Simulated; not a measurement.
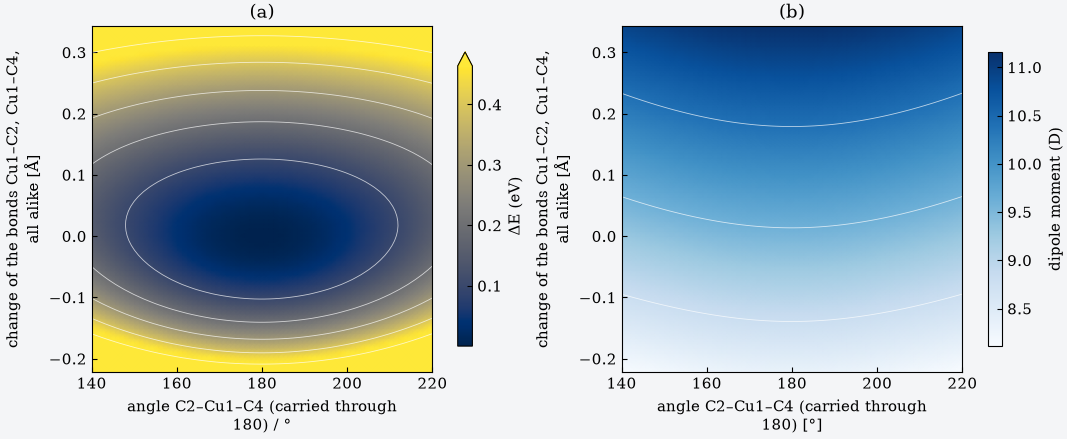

Cu(CO)(CN) (C2CuNO). Coordinates scanned: (1) angle C2–Cu1–C4 (carried through 180); (2) change of the bonds Cu1–C2, Cu1–C4, all alike. Nothing is relaxed (all other coordinates rigid). The scan uses a 9 × 9 grid. Points are written as (first, second). Energies: eV, counted from the relaxed molecule at the same level. These are results of RHF/def2-TZVP, not measurements.

Panel (a) is the energy; panel (b) is the computed dipole moment, in D.

The picture shows a smooth colour map with a few white contour lines, one colour for all values above the top of the scale. Between grid points the surface is interpolated.

Question: How does the dipole moment vary over the map, and what is it at the lowest grid point?

Answer: Leaving out the highest fifth of the energies, it runs from 8.50 D at (220°, −0.151 Å) to 11.16 D at (180°, 0.343 Å). At the lowest grid point, (180°, −0.010 Å), it is 9.48 D.

Cost: the run behind this (5 atoms in its input) needed 8.2 min (wall time) on one thread of Arm Neoverse V2. Command: `dft run input.yaml --threads 1 --pin off --max-ram 2560MiB --backend cpu --events-out ev --progress --plain --runs-dir out`. The host was shared with other jobs. The program was a development build.
